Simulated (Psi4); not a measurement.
C₂H₃B: excited-state calculation

System: C₂H₃B, SMILES BC#C.
Method: TDHF/cc-pVTZ, RHF (Psi4 1.11).

The geometry comes from this level: PBE0-D4/def2-TZVP.

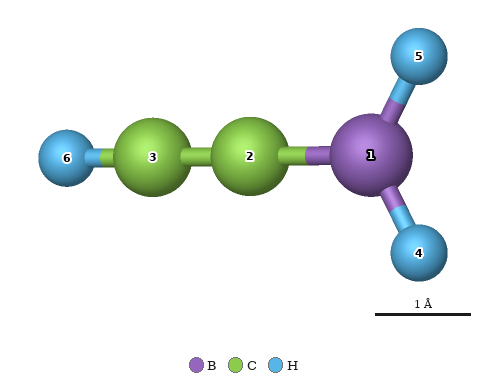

**Figure 1.** The structure (ball-and-stick view, seen at a tilt; atoms are numbered from 1 in the order of the input). Bond lengths as drawn: B–C 1.50 Å, B–H 1.19 Å, C–C 1.21 Å and C–H 1.07 Å.

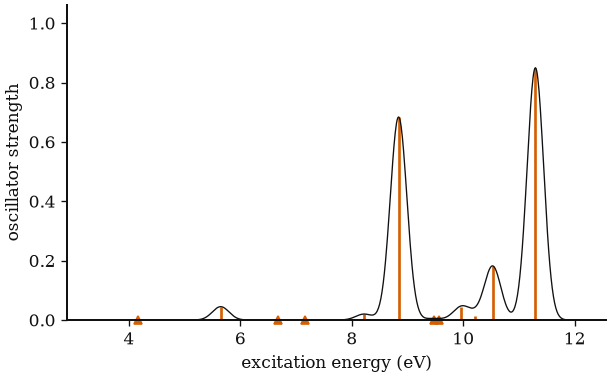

**Figure 2.** Computed excitations as sticks (degenerate states added up, dark ones marked on the axis), with a Gaussian envelope of 0.35 eV full width at half maximum, scaled to the tallest. Of the 12 states the lowest lies at 4.17 eV (f = 0.000); the strongest line is at 11.29 eV, or 110 nm (f = 0.850).

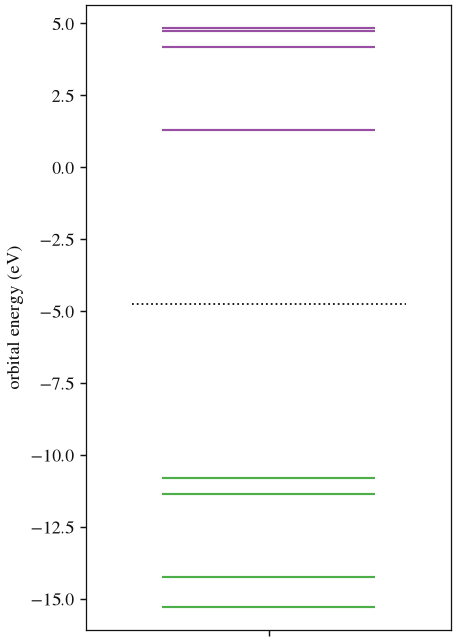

**Figure 3.** Orbital energies near the frontier; the dotted line parts filled from empty levels, and levels within 0.02 eV of each other stand side by side. Highest filled −10.80 eV, lowest empty 1.29 eV, 12.09 eV apart.

The input and output of the run follow.

### The input (calc.inp)
```python
memory 1600 mb

molecule {
  B     -1.56922857     1.22321972    -0.74511901
  C      0.52647770    -0.42348762     0.22279871
  C      2.21608183    -1.75102023     1.00249971
  H     -3.31873702     0.29612008    -1.82490852
  H     -1.48022247     3.45479730    -0.43199139
  H      3.70537499    -2.92076070     1.68941516
  units bohr
  symmetry c1
}

set basis cc-pVTZ
set puream true
set scf_type pk
set save_jk true

from psi4.driver.procrouting.response.scf_response import tdscf_excitations
result, w = energy('scf', return_wfn=True)
states = tdscf_excitations(w, states=12, tda=False)
```

Command:
```bash
psi4 calc.inp calc.out -n 1
```

### The program's output
```
Psi4 1.11 release

   => Loading Basis Set <=

    Name: CC-PVTZ
    Role: ORBITAL
    Keyword: BASIS

         ---------------------------------------------------------
                                   SCF
                              RHF Reference
                        1 Threads,   1525 MiB Core
         ---------------------------------------------------------

  ==> Geometry <==

    Molecular point group: c1
    Full point group: C1

    Geometry (in Bohr), charge = 0, multiplicity = 1:

       Center              X                  Y                   Z               Mass
    ------------   -----------------  -----------------  -----------------  -----------------
         B           -1.951332004058     1.533232344788    -0.900995412454    11.009305360000
         C            0.144374265942    -0.113474995212     0.066922307546    12.000000000000
         C            1.833978395942    -1.441007605212     0.846623307546    12.000000000000
         H           -3.700840454058     0.606132704788    -1.980784922454     1.007825032230
         H           -1.862325904058     3.764809924788    -0.587867792454     1.007825032230
         H            3.323271555942    -2.610748075212     1.533538757546     1.007825032230

  Running in c1 symmetry.

  Rotational constants: A =      7.80937  B =      0.30101  C =      0.28983 [cm^-1]
  Rotational constants: A = 234118.93006  B =   9023.92640  C =   8689.01539 [MHz]
  Nuclear repulsion =   46.738123129780838

  Charge       = 0
  Multiplicity = 1
  Electrons    = 20
  Nalpha       = 10
  Nbeta        = 10

  ==> Algorithm <==

  SCF Algorithm Type is PK.
  DIIS enabled.
  MOM disabled.
  Fractional occupation disabled.
  Guess Type is SAD.
  Energy threshold   = 1.00e-06
  Density threshold  = 1.00e-06
  Integral threshold = 1.00e-12

  ==> Primary Basis <==

  Basis Set: CC-PVTZ
    Blend: CC-PVTZ
    Number of shells: 48
    Number of basis functions: 132
    Number of Cartesian functions: 150
    Spherical Harmonics?: true
    Max angular momentum: 3

  ==> Integral Setup <==

  Using in-core PK algorithm.
   Calculation information:
      Number of atoms:                   6
      Number of AO shells:              48
      Number of primitives:            102
      Number of atomic orbitals:       150
      Number of basis functions:       132

      Integral cutoff                 1.00e-12
      Number of threads:                 1

  Performing in-core PK
  Using 77062062 doubles for integral storage.
  We computed 661657 shell quartets total.
  Whereas there are 692076 unique shell quartets.

  ==> DiskJK: Disk-Based J/K Matrices <==

    J tasked:                  Yes
    K tasked:                  Yes
    wK tasked:                  No
    Memory [MiB]:             1144
    Schwarz Cutoff:          1E-12

  Minimum eigenvalue in the overlap matrix is 9.6658721313E-05.
  Reciprocal condition number of the overlap matrix is 1.6612610918E-05.
    Using symmetric orthogonalization.

  ==> Pre-Iterations <==

  SCF Guess: Superposition of Atomic Densities via on-the-fly atomic UHF (no occupation information).

   -------------------------
    Irrep   Nso     Nmo
   -------------------------
     A        132     132
   -------------------------
    Total     132     132
   -------------------------

  ==> Iterations <==

                        Total Energy        Delta E     RMS |[F,P]|

   @RHF iter SAD:  -100.90958629333529   -1.00910e+02   0.00000e+00
   @RHF iter   1:  -102.06821394597452   -1.15863e+00   2.34849e-03 ADIIS/DIIS
   @RHF iter   2:  -102.11260297501754   -4.43890e-02   1.13545e-03 ADIIS/DIIS
   @RHF iter   3:  -102.12378865678303   -1.11857e-02   2.88274e-04 ADIIS/DIIS
   @RHF iter   4:  -102.12473401076610   -9.45354e-04   1.07803e-04 ADIIS/DIIS
   @RHF iter   5:  -102.12489240899686   -1.58398e-04   1.60860e-05 DIIS
   @RHF iter   6:  -102.12489949554237   -7.08655e-06   5.25305e-06 DIIS
   @RHF iter   7:  -102.12490060762562   -1.11208e-06   2.46764e-06 DIIS
   @RHF iter   8:  -102.12490104585807   -4.38232e-07   8.91329e-07 DIIS
  Energy and wave function converged.

  ==> Post-Iterations <==

    Orbital Energies [Eh]
    ---------------------

    Doubly Occupied:

       1A    -11.252525     2A    -11.223996     3A     -7.623299
       4A     -1.034655     5A     -0.789291     6A     -0.708364
       7A     -0.562307     8A     -0.523856     9A     -0.417838
      10A     -0.397059

    Virtual:

      11A      0.047412    12A      0.153616    13A      0.173275
      14A      0.177730    15A      0.206085    16A      0.229164
      17A      0.236338    18A      0.258367    19A      0.313684
      20A      0.365962    21A      0.384644    22A      0.459144
      23A      0.466521    24A      0.508194    25A      0.518784
      26A      0.540868    27A      0.560781    28A      0.582046
      29A      0.619775    30A      0.638652    31A      0.699238
      32A      0.714230    33A      0.716878    34A      0.788068
      35A      0.825091    36A      0.852377    37A      0.881859
      38A      0.951038    39A      0.973705    40A      1.005680
      41A      1.036902    42A      1.056364    43A      1.122267
      44A      1.151663    45A      1.209595    46A      1.211189
      47A      1.303852    48A      1.335751    49A      1.372460
      50A      1.399045    51A      1.497766    52A      1.559628
      53A      1.578703    54A      1.579167    55A      1.637043
      56A      1.658802    57A      1.718054    58A      1.792142
      59A      1.825732    60A      1.991642    61A      2.039027
      62A      2.147847    63A      2.194087    64A      2.219763
      65A      2.225743    66A      2.275423    67A      2.291753
      68A      2.300268    69A      2.380715    70A      2.403835
      71A      2.575037    72A      2.661489    73A      2.670942
      74A      2.733009    75A      2.739994    76A      2.829939
      77A      2.844574    78A      2.862539    79A      2.866604
      80A      2.942962    81A      2.949775    82A      3.176779
      83A      3.185029    84A      3.214360    85A      3.224315
      86A      3.235024    87A      3.237954    88A      3.244641
      89A      3.256932    90A      3.308668    91A      3.322596
      92A      3.366338    93A      3.437787    94A      3.439136
      95A      3.473837    96A      3.548538    97A      3.586338
      98A      3.710000    99A      3.791010   100A      3.839910
     101A      3.871891   102A      3.950781   103A      4.003200
     104A      4.067736   105A      4.118570   106A      4.238050
     107A      4.245206   108A      4.266601   109A      4.276816
     110A      4.303823   111A      4.421973   112A      4.428050
     113A      4.536522   114A      4.589391   115A      4.738872
     116A      4.786653   117A      4.804601   118A      4.861009
     119A      4.903201   120A      5.001925   121A      5.245408
     122A      5.273962   123A      5.323342   124A      5.371489
     125A      5.816378   126A      5.915839   127A      6.096175
     128A      6.213989   129A      6.523020   130A      8.688355
     131A     10.780430   132A     16.794288

    Final Occupation by Irrep:
              A
    DOCC [    10 ]
    NA   [    10 ]
    NB   [    10 ]

  @RHF Final Energy:  -102.12490104585807

   => Energetics <=

    Nuclear Repulsion Energy =             46.7381231297808384
    One-Electron Energy =                -228.6596549165922738
    Two-Electron Energy =                  79.7966307409533755
    Total Energy =                       -102.1249010458580671

Computation Completed

Properties will be evaluated at   0.000000,   0.000000,   0.000000 [a0]

Properties computed using the SCF density matrix

 Multipole Moments:

 ------------------------------------------------------------------------------------
     Multipole            Electronic (a.u.)      Nuclear  (a.u.)        Total (a.u.)
 ------------------------------------------------------------------------------------

 L = 1.  Multiply by 2.5417464519 to convert [e a0] to [Debye]
 Dipole X            :          0.3763793           -0.1264389            0.2499404
 Dipole Y            :         -0.2956870            0.0994607           -0.1962263
 Dipole Z            :          0.1739860           -0.0588173            0.1151687
 Magnitude           :                                                    0.3379923

 ------------------------------------------------------------------------------------

	total time  =          3 seconds =       0.05 minutes

******************************************************************************************
**********                               WARNING                                **********
**********       The names of excited state variables changed between 1.5       **********
**********     and 1.6. For a quick solution, remove the symmetry specifier     **********
**********   from the variable name. For full details, see 'Notes on Psivars'   **********
**********                        in the documentation.                         **********
******************************************************************************************

         ---------------------------------------------------------
                         TDSCF excitation energies
         ---------------------------------------------------------

  ==> Options <==

     Residual threshold  : 1.0000e-04
     Initial guess       : denominators
     Reference           : RHF
     Solver type         : RPA (Hamiltonian)

  ==> Requested Excitations <==

      12 singlet states with A symmetry

  ==> Seeking the lowest 12 singlet states with A symmetry

                        Generalized Hamiltonian Solver

  ==> Options <==

    Max number of iterations        = 60
    Eigenvector tolerance           = 1.0000e-04
    Max number of expansion vectors = 2400

  => Iterations <=
                              Max[D[value]]     Max[|R|]   # vectors
  HamiltonianSolver iter   1:   4.39635e-01  3.13477e-01     48
  HamiltonianSolver iter   2:   2.54914e-02  7.79507e-02     72
  HamiltonianSolver iter   3:   1.41689e-03  2.19556e-02     96
  HamiltonianSolver iter   4:   5.83818e-05  4.62988e-03    120
  HamiltonianSolver iter   5:   1.92580e-06  9.65020e-04    144
  HamiltonianSolver iter   6:   5.78817e-08  2.02598e-04    158
  HamiltonianSolver iter   7:   2.27137e-09  7.29449e-05    160      Converged

******************************************************************************************
**********                               WARNING                                **********
**********  Length-gauge rotatory strengths are **NOT** gauge-origin invariant  **********
******************************************************************************************

                                    Excitation Energy         Total Energy        Oscillator Strength             Rotatory Strength
     #   Sym: GS->ES (Trans)        au              eV              au          au (length)    au (velocity)    au (length)    au (velocity)
    ---- -------------------- --------------- --------------- --------------- --------------- --------------- --------------- ---------------
     1        A->A (1 A)       0.15307         4.16523        -101.97183       0.0000          0.0000          0.0000         -0.0000
     2        A->A (1 A)       0.20750         5.64641        -101.91740       0.0449          0.0449         -0.0000         -0.0000
     3        A->A (1 A)       0.24508         6.66889        -101.87982       0.0000          0.0000         -0.0000         -0.0000
     4        A->A (1 A)       0.26324         7.16305        -101.86166       0.0000          0.0000          0.0000          0.0000
     5        A->A (1 A)       0.30206         8.21960        -101.82284       0.0200          0.0185         -0.0000         -0.0000
     6        A->A (1 A)       0.32482         8.83884        -101.80008       0.6839          0.6698          0.0000          0.0000
     7        A->A (1 A)       0.34796         9.46839        -101.77694       0.0052          0.0048          0.0000          0.0000
     8        A->A (1 A)       0.35179         9.57263        -101.77311       0.0000          0.0000         -0.0000         -0.0000
     9        A->A (1 A)       0.36626         9.96639        -101.75864       0.0439          0.0395          0.0000          0.0000
     10       A->A (1 A)       0.37500         10.20437       -101.74990       0.0130          0.0120         -0.0000         -0.0000
     11       A->A (1 A)       0.38685         10.52667       -101.73805       0.1811          0.1709         -0.0000         -0.0000
     12       A->A (1 A)       0.41505         11.29415       -101.70985       0.8497          0.8255         -0.0000         -0.0000

Contributing excitations and de-excitations
Only contributions with abs(coeff) > 1.00e-01 will be printed:

Excited State    1 (1 A):   0.15307 au   297.66 nm f = 0.0000
  Sums of squares: Xssq =  1.022669e+00; Yssq =  2.266920e-02; Xssq - Yssq =  1.000000e+00
      8a  ->  15a     0.112972 ( 1.276%)
     10a  ->  11a     0.918540 (84.372%)
     10a  ->  15a    -0.350899 (12.313%)
     10a  ->  23a    -0.120450 ( 1.451%)
     10a  ->  29a    -0.102468 ( 1.050%)
      9a  <-  13a    -0.125947 ( 1.586%)

Excited State    2 (1 A):   0.20750 au   219.58 nm f = 0.0449
  Sums of squares: Xssq =  1.013784e+00; Yssq =  1.378362e-02; Xssq - Yssq =  1.000000e+00
      8a  ->  13a    -0.104763 ( 1.098%)
      9a  ->  11a     0.797460 (63.594%)
      9a  ->  15a    -0.295954 ( 8.759%)
     10a  ->  13a     0.489981 (24.008%)
     10a  ->  25a     0.110567 ( 1.223%)

Excited State    3 (1 A):   0.24508 au   185.91 nm f = 0.0000
  Sums of squares: Xssq =  1.021928e+00; Yssq =  2.192840e-02; Xssq - Yssq =  1.000000e+00
      8a  ->  11a    -0.272059 ( 7.402%)
      9a  ->  13a     0.916685 (84.031%)
      9a  ->  19a    -0.172804 ( 2.986%)
      9a  ->  25a     0.167844 ( 2.817%)
      9a  ->  32a    -0.114382 ( 1.308%)
     10a  ->  11a    -0.118948 ( 1.415%)
     10a  ->  15a    -0.104999 ( 1.102%)

Excited State    4 (1 A):   0.26324 au   173.09 nm f = 0.0000
  Sums of squares: Xssq =  1.003470e+00; Yssq =  3.469553e-03; Xssq - Yssq =  1.000000e+00
      8a  ->  11a     0.855473 (73.183%)
      8a  ->  20a    -0.195293 ( 3.814%)
      9a  ->  13a     0.307374 ( 9.448%)
     10a  ->  15a     0.296059 ( 8.765%)
     10a  ->  20a    -0.157559 ( 2.482%)

Excited State    5 (1 A):   0.30206 au   150.84 nm f = 0.0200
  Sums of squares: Xssq =  1.002335e+00; Yssq =  2.335404e-03; Xssq - Yssq =  1.000000e+00
      7a  ->  11a    -0.961930 (92.531%)
      7a  ->  20a     0.217392 ( 4.726%)

Excited State    6 (1 A):   0.32482 au   140.27 nm f = 0.6839
  Sums of squares: Xssq =  1.015114e+00; Yssq =  1.511362e-02; Xssq - Yssq =  1.000000e+00
      9a  ->  11a     0.588503 (34.634%)
      9a  ->  15a     0.357028 (12.747%)
      9a  ->  20a    -0.135839 ( 1.845%)
     10a  ->  13a    -0.675496 (45.629%)
     10a  ->  19a     0.124744 ( 1.556%)

Excited State    7 (1 A):   0.34796 au   130.95 nm f = 0.0052
  Sums of squares: Xssq =  1.000650e+00; Yssq =  6.499684e-04; Xssq - Yssq =  1.000000e+00
      8a  ->  12a     0.148618 ( 2.209%)
     10a  ->  12a    -0.958434 (91.860%)
     10a  ->  22a    -0.122646 ( 1.504%)
     10a  ->  26a    -0.131947 ( 1.741%)

Excited State    8 (1 A):   0.35179 au   129.52 nm f = 0.0000
  Sums of squares: Xssq =  1.002551e+00; Yssq =  2.550760e-03; Xssq - Yssq =  1.000000e+00
      8a  ->  11a     0.349728 (12.231%)
      8a  ->  15a     0.115623 ( 1.337%)
      8a  ->  20a    -0.123373 ( 1.522%)
     10a  ->  11a    -0.340952 (11.625%)
     10a  ->  15a    -0.820136 (67.262%)
     10a  ->  20a     0.174976 ( 3.062%)
     10a  ->  29a    -0.135156 ( 1.827%)

Excited State    9 (1 A):   0.36626 au   124.40 nm f = 0.0439
  Sums of squares: Xssq =  1.000597e+00; Yssq =  5.970762e-04; Xssq - Yssq =  1.000000e+00
     10a  ->  12a     0.105593 ( 1.115%)
     10a  ->  14a     0.948287 (89.925%)
     10a  ->  18a     0.168138 ( 2.827%)
     10a  ->  21a    -0.164553 ( 2.708%)

Excited State   10 (1 A):   0.37500 au   121.50 nm f = 0.0130
  Sums of squares: Xssq =  1.000600e+00; Yssq =  6.002126e-04; Xssq - Yssq =  1.000000e+00
      9a  ->  12a    -0.975697 (95.198%)
      9a  ->  22a    -0.126044 ( 1.589%)
      9a  ->  26a    -0.122932 ( 1.511%)

Excited State   11 (1 A):   0.38685 au   117.78 nm f = 0.1811
  Sums of squares: Xssq =  1.000859e+00; Yssq =  8.587283e-04; Xssq - Yssq =  1.000000e+00
      9a  ->  14a     0.952522 (90.730%)
      9a  ->  18a     0.194719 ( 3.792%)
      9a  ->  21a    -0.180283 ( 3.250%)

Excited State   12 (1 A):   0.41505 au   109.78 nm f = 0.8497
  Sums of squares: Xssq =  1.015165e+00; Yssq =  1.516518e-02; Xssq - Yssq =  1.000000e+00
      8a  ->  13a    -0.239602 ( 5.741%)
      9a  ->  15a    -0.789037 (62.258%)
      9a  ->  20a     0.117588 ( 1.383%)
     10a  ->  13a    -0.516884 (26.717%)

******************************************************************************************
**********                               WARNING                                **********
**********       The names of excited state variables changed between 1.5       **********
**********     and 1.6. For a quick solution, remove the symmetry specifier     **********
**********   from the variable name. For full details, see 'Notes on Psivars'   **********
**********                        in the documentation.                         **********
******************************************************************************************

    Psi4 run time: 0:00:44.80
```

### Summary

| quantity | value |
| --- | --- |
| outcome | converged |
| total energy | −102.124901 hartree |
| basis functions | 132 |
| HOMO | −10.80 eV |
| LUMO | 1.29 eV |
| dipole moment | 0.86 D |
| lowest excitation | 4.17 eV |
| hardware | 1 thread of AMD EPYC (Zen 5), 16 GiB of memory available, shared host |
| wall time | 46 s |
| peak memory | 0.82 GiB |
